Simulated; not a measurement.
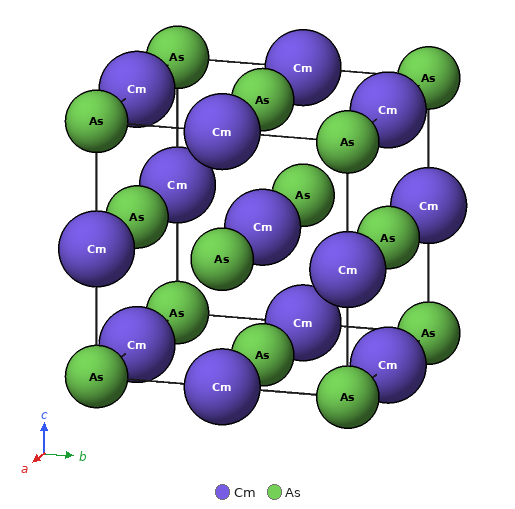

The crystal in a spheres-only representation, seen slightly off an axis. The parallelepiped is the conventional unit cell.

> What ratio of elements does the structure have?

CmAs. The cell holds 4 Cm, 4 As, counting shared atoms by their share.

> What lattice type does the structure have?

Face-centred cubic.

> Identify the space group.

Fm-3m (No. 225), with Cm on 4b and As on 4a.

> Identify the structure type.

Rock salt (NaCl type).

The cell started as a structure type known for this compound. The cell was then strained or its atoms displaced on purpose. It went into a calculation with the program.

A run of the PBE single point with spin-orbit coupling behind this took 36 s (wall time) on 4 threads of Arm Neoverse V1. Shared host; development build.
